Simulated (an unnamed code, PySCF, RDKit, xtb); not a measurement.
# CH3Cl2Pb−: ranking a sample of isomers

A sample of isomers of CH3Cl2Pb− (charge -1) is drawn. Aim: find which of them has the lowest free energy at 298.15 K, then its properties. The sample is small against all isomers, and the most stable one of this formula need not be in it. One structure proposed beforehand is put among the starts (marked given), to see whether the search confirms or beats it.

The funnel: GFN2-xTB relaxations, single points with a density functional, relaxations at B3LYP-D3(BJ)/def2-SVPD, harmonic vibrations (at GFN2-xTB), and a last energy at a higher level. All values are calculated.

5 further runs of the same task are left out: 5 set aside as unsound or not needed.

## 1. Possible bonding patterns

Isomers were drawn by moving bonds and hydrogen atoms under normal valences; this is a sample, not all of them. O–O, O–halogen and N–halogen bonds and N–N–N chains are not drawn. That gives 1 candidate.

```csv
label,SMILES,spin
c322,[CH3][Pb-]([Cl])[Cl],singlet
```

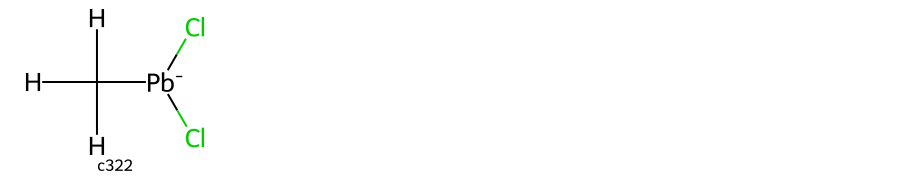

Structural formulas of the candidates.

Candidates are built by distance geometry, with a force field where one applies, in up to four conformers (letters a to d). 4 starts with atoms placed at random are added, to find patterns that the rules miss. 12 more come from a given structure, shaken or with two atoms exchanged.

## 2. Cheap relaxation of all starts

All 18 starts are relaxed the same way. One of them, c232 (given structure with two atoms exchanged), in full:

start.xyz reads:

```xyz
7
c232
C      2.046150    -2.096670     0.289000
Cl    -1.033460    -0.001700    -0.010310
Cl     2.035410     2.105320     0.288230
Pb     1.161720     0.001720    -0.982990
H     -1.782520    -0.144760    -0.789970
H     -1.261030     0.933400     0.491200
H     -1.166290    -0.797300     0.714840
```

Started as:

```sh
$ xtb start.xyz --gfn 2 --opt --chrg -1 --uhf 2
```

What it wrote, cut to the lines that bear on the results:

```text
* xtb version 6.7.1
[...]
          :  # basis functions                  31          :
[...]
          :  # electrons                        26          :
[...]
          :  Hamiltonian                  GFN2-xTB          :
[...]
          :  net charge                         -1          :
          :  unpaired electrons                  2          :
[...]
   *** convergence criteria satisfied after 49 iterations ***
[...]
   *** GEOMETRY OPTIMIZATION CONVERGED AFTER 109 ITERATIONS ***
[...]
   *** convergence criteria satisfied after 3 iterations ***
[...]
         ::                     SUMMARY                     ::
         :::::::::::::::::::::::::::::::::::::::::::::::::::::
         :: total energy             -15.192559597359 Eh    ::
         :: gradient norm              0.000732164911 Eh/a0 ::
         :: HOMO-LUMO gap              2.899456909866 eV    ::
         ::.................................................::
         :: SCC energy               -15.234112142869 Eh    ::
         :: -> isotropic ES            0.118839156197 Eh    ::
         :: -> anisotropic ES          0.003692079475 Eh    ::
         :: -> anisotropic XC          0.005012809240 Eh    ::
         :: -> dispersion             -0.005593710403 Eh    ::
         :: repulsion energy           0.041552545510 Eh    ::
         :: add. restraining           0.000000000000 Eh    ::
         :: total charge              -1.000000000000 e     ::
         :::::::::::::::::::::::::::::::::::::::::::::::::::::
[...]
        14        1.0000           -0.1081792              -2.9437 (HOMO)
        15                         -0.0016262              -0.0443 (LUMO)
[...]
     #   Z          covCN         q      C6AA      α(0)
     1   6 C        2.694    -0.146    31.731     9.219
     2  17 Cl       0.903    -0.266   107.588    15.868
     3  17 Cl       0.774    -0.683   122.442    16.927
     4  82 Pb       1.671     0.205   440.996    43.892
     5   1 H        0.377    -0.082    10.361     5.761
     6   1 H        0.383    -0.006     6.559     4.578
     7   1 H        0.925    -0.022     3.470     2.913
[...]
     #   Z sym  total        # sym  WBO       # sym  WBO       # sym  WBO
 ---------------------------------------------------------------------------
     1   6 C    2.918 --     2 Cl   1.073     7 H    0.981     4 Pb   0.834
     2  17 Cl   1.120 --     1 C    1.073
     3  17 Cl   0.558 --     4 Pb   0.522
     4  82 Pb   1.623 --     1 C    0.834     3 Cl   0.522     6 H    0.121
     5   1 H    0.983 --     6 H    0.876
     6   1 H    1.000 --     5 H    0.876     4 Pb   0.121
     7   1 H    0.999 --     1 C    0.981
 ---------------------------------------------------------------------------
[...]
molecular dipole:
                 x           y           z       tot (Debye)
 q only:       -2.737      -0.905       0.860
   full:       -2.663      -0.855       0.970       7.526
molecular quadrupole (traceless):
[...]
          | TOTAL ENERGY              -15.192559597359 Eh   |
          | GRADIENT NORM               0.000732164911 Eh/α |
          | HOMO-LUMO GAP               2.899456909866 eV   |
           -------------------------------------------------
[...]
```

## 3. What the search left

16 of the 18 relaxations converged; 9 ended on a minimum already found. 7 distinct structures remain:

```csv
label,start,SMILES after,spin,energy (kcal/mol),note
c714,altered,[CH3][Pb-]([Cl])[Cl],singlet,0.0,
c793,random,[Cl][CH2][PbH][Cl] ‡,singlet,30.6,
c376,altered,[CH3][Pb-]([Cl])[Cl],triplet,71.9,
c350,altered,[CH3].[Cl][Pb][Cl] ‡,singlet,72.4,fell apart
c888,altered,Cl[C-](Cl)[PbH3],singlet,115.7,
c232,altered,[Cl][CH][Pb][Cl].[H][H] ‡,triplet,133.4,fell apart
c723,random,[Cl][C][PbH][Cl].[H][H] ‡,singlet,140.4,fell apart
```

‡ marks the bonded skeleton alone, with all bonds drawn single: no Lewis structure was assigned that passes a check against the bond lengths.

GFN2-xTB has no spin polarisation, so it can't rank spin states and is rough for open shells.

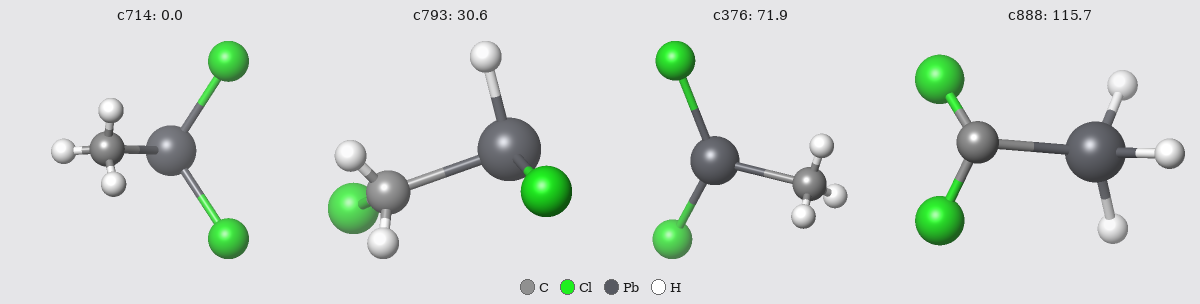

The 4 lowest minima that did not fall apart, with their GFN2-xTB energies in kcal/mol.

## 4. Screening with a density functional

A choice of the minima (the low ones first, few conformers of a pattern, up to a cap) and the lowest that fell apart get a single point at r2SCAN-D4/def2-SVPD on the tight-binding geometry. The lowest singlets are also tried as triplets at the same geometry (label ending in t). The first, c714:

input.yaml reads:

```yaml
crystal:
  periodic: [false, false, false]
  atoms:
    - {symbol: C, position_ang: [-1.116919, -0.090373, -0.148804]}
    - {symbol: Cl, position_ang: [2.043722, -2.075359, 0.010346]}
    - {symbol: Cl, position_ang: [1.865425, 2.112033, 0.311176]}
    - {symbol: Pb, position_ang: [1.076788, 0.072093, -1.111214]}
    - {symbol: H, position_ang: [-1.866003, -0.114243, -0.941494]}
    - {symbol: H, position_ang: [-1.348486, 0.754582, 0.491566]}
    - {symbol: H, position_ang: [-1.243940, -0.989993, 0.444253]}
basis:
  gaussian: {orbitals: def2-SVPD}
total_charge: -1
hamiltonian: {xc: {name: r2SCAN}, dispersion: d4}
scf: {lower_state_search: off}
output: {orbitals: {seedname: orbitals}}
```

Started as:

```sh
$ dft run input.yaml --threads 4 --pin off --max-ram 6960MiB --events-out events.jsonl --progress --plain --runs-dir runs
```

What it wrote, cut to the lines that bear on the results:

```text
Warning: RAYON_NUM_THREADS=4 ignored (pool sized by the plan → 4); use --threads N
Functional definition: r2SCAN
  name "r2SCAN"
[...]
1256 factors; their error is unknown
[...]
mean field -31376.63052774 eV, -1153.0699040502 hartree, gradient 5.8e-6 eV, S^2 0.000000; 0 other end points of the search recorded, 0 dependent functions left out
reference -31376.63054272 eV, -1153.0699046008 hartree; 33, 33 occupied and 97, 97 virtual orbitals, 1256 factors
Total energy: -31376.67867539 eV, -1153.0716734439 hartree
Checks for a lower state left out: stability, starts, cluster_reference, orbital_swaps, neighbouring_geometries, increment
```

Run time: 1 s. Hardware: 4 threads of Intel Xeon Platinum 8375C at 2.90GHz (Ice Lake), shared host; peak memory 0.19 GiB.

Relative energies in kcal/mol, each column from its lowest structure that stays in one piece:

```csv
label,SMILES,spin,GFN2-xTB,r2SCAN-D4/def2-SVPD
c714,[CH3][Pb-]([Cl])[Cl],singlet,0.0,0.0
c376,[CH3][Pb-]([Cl])[Cl],triplet,71.9,48.7
c793,[Cl][CH2][PbH][Cl] ‡,singlet,30.6,54.9
c350,[CH3].[Cl][Pb][Cl] ‡,singlet,72.4,69.6
c793t,[Cl][CH2][PbH][Cl] ‡,triplet,–,131.9
c888,Cl[C-](Cl)[PbH3],singlet,115.7,168.5
c888t,Cl[C-](Cl)[PbH3],triplet,–,198.1
```

‡ marks the bonded skeleton alone, with all bonds drawn single: no Lewis structure was assigned that passes a check against the bond lengths.

## 5. Relaxing the best candidates

3 candidates are relaxed at B3LYP-D3(BJ)/def2-SVPD (chosen among the lowest in one piece, with other spins of them). The first, c714:

Changes to input.yaml since step 4:

```diff
@@ -11,6 +11,11 @@
 basis:
-  gaussian: {orbitals: def2-SVPD}
+  gaussian:
+    orbitals: def2-SVPD
 total_charge: -1
-hamiltonian: {xc: {name: r2SCAN}, dispersion: d4}
-scf: {lower_state_search: off}
-output: {orbitals: {seedname: orbitals}}
+hamiltonian:
+  xc: {name: B3LYP}
+  dispersion: d3bj
+scf:
+  lower_state_search: "off"
+relax:
+  f_tol: 0.006
```

Started as:

```sh
$ dft run input.yaml --threads 4 --pin off --max-ram 6960MiB --events-out events.jsonl --progress --plain --runs-dir runs
```

What it wrote, cut to the lines that bear on the results:

```text
Warning: RAYON_NUM_THREADS=4 ignored (pool sized by the plan → 4); use --threads N
[...]
Functional definition: B3LYP
  name "B3LYP"
[...]
1454 factors; integrals over basis functions are off by at most 1.3e-4 eV
[...]
mean field -31379.23663388 eV, -1153.1656766847 hartree, gradient 3.3e-6 eV, S^2 0.000000; 0 other end points of the search recorded, 0 dependent functions left out
[...]
reference -31379.23689696 eV, -1153.1656863525 hartree; 33, 33 occupied and 97, 97 virtual orbitals, 1454 factors
relax step   1: F+E_penalty+E_count = -31379.58166620 eV  Δ(F+E_penalty+E_count) = +0.000e0 eV  max|allowed force component| = 6.637e-1 eV/Å  Δτ_max = 0.0000 Å  (15 SCF iters, accepted)
[...]
relax step   8: F+E_penalty+E_count = -31379.65057171 eV  Δ(F+E_penalty+E_count) = +1.579e-2 eV  max|allowed force component| = 5.429e-1 eV/Å  Δτ_max = 0.1988 Å  (18 SCF iters, rejected (line search))
[...]
relax step  30: F+E_penalty+E_count = -31379.68476063 eV  Δ(F+E_penalty+E_count) = -3.582e-6 eV  max|allowed force component| = 5.794e-3 eV/Å  Δτ_max = 0.0022 Å  (13 SCF iters, accepted)
Total energy: -31379.68502376 eV, -1153.1821547087 hartree
Atom 0 at    -1.080311    -0.024241    -0.165292 Å, force    -0.005794     0.004141    -0.000016 eV/Å
Atom 1 at     1.807480    -2.201835    -0.402580 Å, force     0.000216    -0.001119     0.000339 eV/Å
Atom 2 at     1.865130     1.860217     0.787653 Å, force     0.000489     0.001035     0.001244 eV/Å
Atom 3 at     1.026659     0.242398    -1.178199 Å, force    -0.000502     0.000180    -0.001691 eV/Å
Atom 4 at    -1.660994    -0.802945    -0.685054 Å, force     0.002404    -0.001138     0.002010 eV/Å
Atom 5 at    -1.635430     0.927418    -0.176829 Å, force     0.003787    -0.002627     0.000817 eV/Å
Atom 6 at    -0.911947    -0.332271     0.876130 Å, force    -0.000599    -0.000472    -0.002703 eV/Å
Dipole moment:    -0.492014     0.321186    -1.071817 e Å
Checks for a lower state left out: stability, starts, cluster_reference, orbital_swaps, neighbouring_geometries, increment
```

It took 47 s on 4 threads of Intel Xeon Platinum 8375C at 2.90GHz (Ice Lake), shared host; peak memory 0.38 GiB.

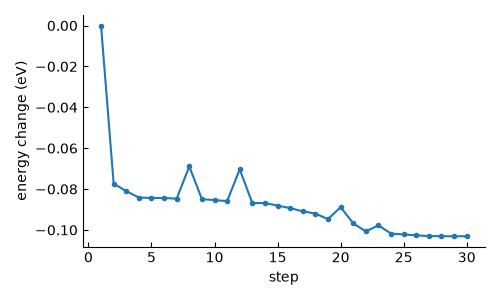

Energy along the run, all evaluated steps.

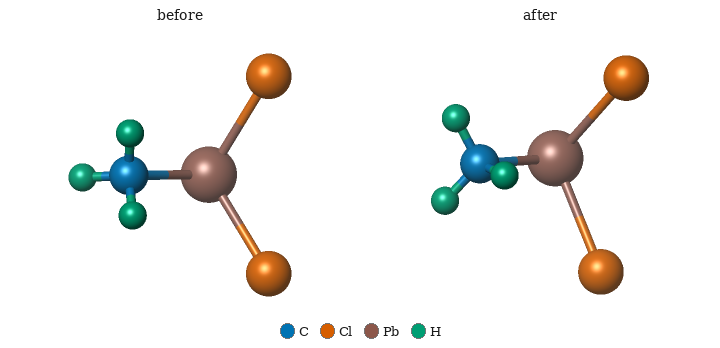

Before and after, at one scale.

After the run. Bond lengths: C1–Pb4 2.353 Å, Cl2–Pb4 2.681 Å, Cl3–Pb4 2.680 Å, C1–H5 1.102 Å, C1–H6 1.102 Å, C1–H7 1.099 Å. Angles: C1–Pb4–Cl2 91.9°, C1–Pb4–Cl3 91.9°, Cl2–Pb4–Cl3 104.3°, Pb4–C1–H5 110.4°, Pb4–C1–H6 110.4°, Pb4–C1–H7 107.6°, H5–C1–H6 109.9°, H5–C1–H7 109.3°, H6–C1–H7 109.2°.

## 6. After refinement

```csv
label,spin,r2SCAN-D4/def2-SVPD (kcal/mol),"B3LYP-D3(BJ)/def2-SVPD, relaxed (kcal/mol)",time,note
c714,singlet,0.0,0.0,47 s,
c376,triplet,48.7,49.3,95 s,fell apart ([CH3].[Cl][Pb][Cl] ‡)
c793,singlet,54.9,55.0,17 s,
```

‡ marks the bonded skeleton alone, with all bonds drawn single: no Lewis structure was assigned that passes a check against the bond lengths.

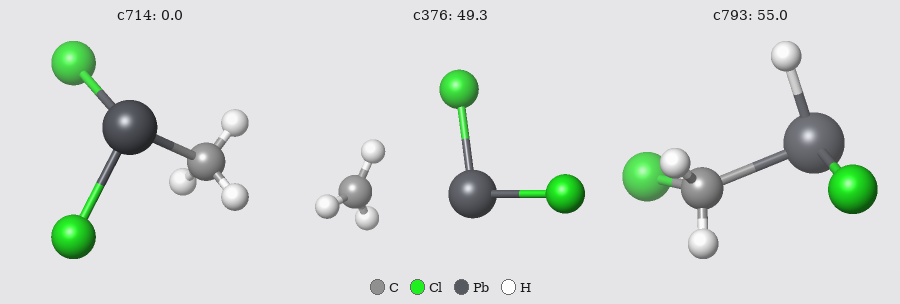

The relaxed structures, with energies at B3LYP-D3(BJ)/def2-SVPD in kcal/mol.

## 7. Vibrations and thermal terms

The lowest few in one piece go on as finalists (c376 drops out). In this search the thermal terms come from GFN2-xTB at its own nearest minimum. The first, c714:

start.xyz reads:

```xyz
7
c714
C     -1.080311    -0.024241    -0.165292
Cl     1.807480    -2.201835    -0.402580
Cl     1.865130     1.860217     0.787653
Pb     1.026659     0.242398    -1.178199
H     -1.660994    -0.802945    -0.685054
H     -1.635430     0.927418    -0.176829
H     -0.911947    -0.332271     0.876130
```

Started as:

```sh
$ xtb start.xyz --gfn 2 --ohess tight --chrg -1
```

What it wrote, cut to the lines that bear on the results:

```text
* xtb version 6.7.1
[...]
          :  # basis functions                  31          :
[...]
          :  # electrons                        26          :
[...]
          :  Hamiltonian                  GFN2-xTB          :
[...]
          :  net charge                         -1          :
          :  unpaired electrons                  0          :
[...]
   *** convergence criteria satisfied after 12 iterations ***
[...]
   *** GEOMETRY OPTIMIZATION CONVERGED AFTER 12 ITERATIONS ***
[...]
   *** convergence criteria satisfied after 3 iterations ***
[...]
         ::                     SUMMARY                     ::
         :::::::::::::::::::::::::::::::::::::::::::::::::::::
         :: total energy             -15.405130239876 Eh    ::
         :: gradient norm              0.000353399312 Eh/a0 ::
         :: HOMO-LUMO gap              5.053463429153 eV    ::
         ::.................................................::
         :: SCC energy               -15.458142129021 Eh    ::
         :: -> isotropic ES            0.142772710505 Eh    ::
         :: -> anisotropic ES          0.001170083931 Eh    ::
         :: -> anisotropic XC          0.000319997216 Eh    ::
         :: -> dispersion             -0.005548642029 Eh    ::
         :: repulsion energy           0.053011889145 Eh    ::
         :: add. restraining           0.000000000000 Eh    ::
         :: total charge              -1.000000000000 e     ::
         :::::::::::::::::::::::::::::::::::::::::::::::::::::
[...]
        13        2.0000           -0.2172087              -5.9106 (HOMO)
        14                         -0.0314974              -0.8571 (LUMO)
[...]
     #   Z          covCN         q      C6AA      α(0)
     1   6 C        3.631    -0.211    25.174     7.224
     2  17 Cl       0.811    -0.626   120.319    16.780
     3  17 Cl       0.811    -0.626   120.311    16.779
     4  82 Pb       2.478     0.498   461.235    42.764
     5   1 H        0.925    -0.020     3.426     2.895
     6   1 H        0.925    -0.020     3.426     2.895
     7   1 H        0.925     0.004     2.982     2.700
[...]
          | TOTAL ENERGY              -15.405130239877 Eh   |
          | TOTAL ENTHALPY            -15.361437556493 Eh   |
          | TOTAL FREE ENERGY         -15.403491603204 Eh   |
          | GRADIENT NORM               0.000353382825 Eh/α |
[...]
```

## 8. Zero-point energy and free-energy terms

As xtb prints them, at 298.15 K, with its own treatment of low modes:

```csv
label,SMILES,spin,point group,lowest mode (cm⁻¹),zero-point (kcal/mol),G − E (kcal/mol)
c714,[CH3][Pb-]([Cl])[Cl],singlet,Cs,25i,22.6,1.0
c793,[Cl][CH2][PbH][Cl] ‡,singlet,–,34,20.2,-1.4
```

‡ marks the bonded skeleton alone, with all bonds drawn single: no Lewis structure was assigned that passes a check against the bond lengths.

c714 keeps an imaginary mode, a small one that points to a nearly free motion; the harmonic terms are rough for it.

## 9. Last filter: a higher level

Single points at CCSD(T)/def2-SVPD + MP2/def2-TZVPPD - MP2/def2-SVPD on the refined geometries decide the order.

c714, CCSD(T)/def2-SVPD:

input.yaml reads:

```yaml
basis:
  gaussian:
    orbitals: def2-SVPD
crystal:
  periodic: [false, false, false]
  atoms:
    - {symbol: C, position_ang: [-1.080311, -0.024241, -0.165292]}
    - {symbol: Cl, position_ang: [1.807480, -2.201835, -0.402580]}
    - {symbol: Cl, position_ang: [1.865130, 1.860217, 0.787653]}
    - {symbol: Pb, position_ang: [1.026659, 0.242398, -1.178199]}
    - {symbol: H, position_ang: [-1.660994, -0.802945, -0.685054]}
    - {symbol: H, position_ang: [-1.635430, 0.927418, -0.176829]}
    - {symbol: H, position_ang: [-0.911947, -0.332271, 0.876130]}
total_charge: -1
correlation:
  method: ccsd_t
  frozen_orbitals: {Cl: 5, C: 1, H: 0, Pb: 4}
```

Started as:

```sh
$ dft run input.yaml --threads 4 --pin off --max-ram 6960MiB --events-out events.jsonl --progress --plain --runs-dir runs
```

What it wrote, cut to the lines that bear on the results:

```text
Warning: RAYON_NUM_THREADS=4 ignored (pool sized by the plan → 4); use --threads N
Functional definition: HF
  name "HF"
[...]
1350 factors; integrals over basis functions are off by at most 1.3e-3 eV
[...]
mean field -31301.37605487 eV, -1150.3043531817 hartree, gradient 5.9e-6 eV, S^2 0.000000; 0 other end points of the search recorded, 0 dependent functions left out
15 core orbitals not correlated: weight in the atoms' cores, before any rotation towards them, 1.000 or more for the frozen orbitals, at most 0.000 for the correlated occupied ones
reference -31301.37605487 eV, -1150.3043531817 hartree; 18, 18 occupied and 97, 97 virtual orbitals, 1350 factors
second order -15.43043838 eV of doubles, -0.00000000 eV of singles
cycle   1  -16.22488968 eV  change   -7.9e-1 eV  update   9.5e-2
[...]
cycle  10  -16.66173280 eV  change    2.2e-5 eV  update   2.0e-5
perturbative correction -0.54950596 eV, -0.0201939716 hartree
Total energy: -31318.58729363 eV, -1150.9368545399 hartree
```

It took 8.1 s on 4 threads of Intel Xeon Platinum 8375C at 2.90GHz (Ice Lake), shared host; peak memory 0.85 GiB.

## 10. c714 at MP2/def2-TZVPPD

input.yaml reads:

```yaml
basis:
  gaussian: {orbitals: def2-TZVPPD.json}
crystal:
  periodic: [false, false, false]
  atoms:
    - symbol: C
      position_ang: [-1.080311, -0.024241, -0.165292]
    - symbol: Cl
      position_ang: [1.807480, -2.201835, -0.402580]
    - symbol: Cl
      position_ang: [1.865130, 1.860217, 0.787653]
    - symbol: Pb
      position_ang: [1.026659, 0.242398, -1.178199]
    - symbol: H
      position_ang: [-1.660994, -0.802945, -0.685054]
    - symbol: H
      position_ang: [-1.635430, 0.927418, -0.176829]
    - symbol: H
      position_ang: [-0.911947, -0.332271, 0.876130]
total_charge: -1
correlation: {method: mp2, frozen_orbitals: {Cl: 5, C: 1, H: 0, Pb: 4}}
```

The basis set def2-TZVPPD is read from a file made from the Basis Set Exchange's data (not shown).

Started as:

```sh
$ dft run input.yaml --threads 4 --pin off --max-ram 6960MiB --events-out events.jsonl --progress --plain --runs-dir runs
```

What it wrote:

```text
Warning: RAYON_NUM_THREADS=4 ignored (pool sized by the plan → 4); use --threads N
[... 2 set-up lines as earlier in the session ...]
  exchange = exact_x
  correlation = 0
1628 factors; integrals over basis functions are off by at most 8.8e-4 eV
mean field evaluation 1: about -31308.9345 eV, gradient 2.3e1 eV
mean field evaluation 2: about -31308.9514 eV, gradient 2.3e1 eV
mean field evaluation 4: about -31310.6847 eV, gradient 2.7e0 eV
mean field evaluation 8: about -31310.7271 eV, gradient 3.4e-1 eV
mean field -31310.72808932 eV, -1150.6480341088 hartree, gradient 5.4e-6 eV, S^2 0.000000; 0 other end points of the search recorded, 0 dependent functions left out
15 core orbitals not correlated: weight in the atoms' cores, before any rotation towards them, 1.000 or more for the frozen orbitals, at most 0.000 for the correlated occupied ones
reference -31310.72808932 eV, -1150.6480341088 hartree; 18, 18 occupied and 213, 213 virtual orbitals, 1628 factors
second order -26.83114909 eV of doubles, -0.00000000 eV of singles
Total energy: -31337.55923841 eV, -1151.6340606511 hartree
```

It took 3.3 s on 4 threads of Intel Xeon Platinum 8375C at 2.90GHz (Ice Lake), shared host; peak memory 0.69 GiB.

## 11. c793 at CCSD(T)/def2-SVPD

input.yaml reads:

```yaml
crystal:
  periodic: [false, false, false]
  atoms:
    - symbol: C
      position_ang: [0.380256, -0.754726, 0.008008]
    - symbol: Cl
      position_ang: [0.539836, 2.704541, -0.952937]
    - symbol: Cl
      position_ang: [-0.280774, -2.323181, 0.739831]
    - symbol: Pb
      position_ang: [-1.014975, 1.105692, 0.583258]
    - symbol: H
      position_ang: [1.402898, -0.660751, 0.390253]
    - symbol: H
      position_ang: [0.406241, -0.929032, -1.074760]
    - symbol: H
      position_ang: [-0.006981, 1.410306, 2.164088]
basis:
  gaussian:
    orbitals: def2-SVPD
total_charge: -1
correlation:
  method: ccsd_t
  frozen_orbitals: {Cl: 5, C: 1, H: 0, Pb: 4}
```

Started as:

```sh
$ dft run input.yaml --threads 4 --pin off --max-ram 6960MiB --events-out events.jsonl --progress --plain --runs-dir runs
```

What it wrote, cut to the lines that bear on the results:

```text
Warning: RAYON_NUM_THREADS=4 ignored (pool sized by the plan → 4); use --threads N
[... 2 set-up lines as earlier in the session ...]
[...]
1351 factors; integrals over basis functions are off by at most 1.2e-3 eV
[...]
mean field -31298.86419303 eV, -1150.2120439616 hartree, gradient 6.3e-6 eV, S^2 0.000000; 0 other end points of the search recorded, 0 dependent functions left out
15 core orbitals not correlated: weight in the atoms' cores, before any rotation towards them, 1.000 or more for the frozen orbitals, at most 0.000 for the correlated occupied ones
reference -31298.86419303 eV, -1150.2120439616 hartree; 18, 18 occupied and 97, 97 virtual orbitals, 1351 factors
second order -15.45415381 eV of doubles, -0.00000000 eV of singles
cycle   1  -16.27087848 eV  change   -8.2e-1 eV  update   1.0e-1
[...]
cycle   9  -16.77607134 eV  change   -6.6e-6 eV  update   4.3e-5
perturbative correction -0.57237338 eV, -0.0210343336 hartree
Total energy: -31316.21263774 eV, -1150.8495875457 hartree
```

Run time: 7.8 s. Hardware: 4 threads of Intel Xeon Platinum 8375C at 2.90GHz (Ice Lake), shared host; peak memory 0.85 GiB.

(Part 1 of 2 ends here.)
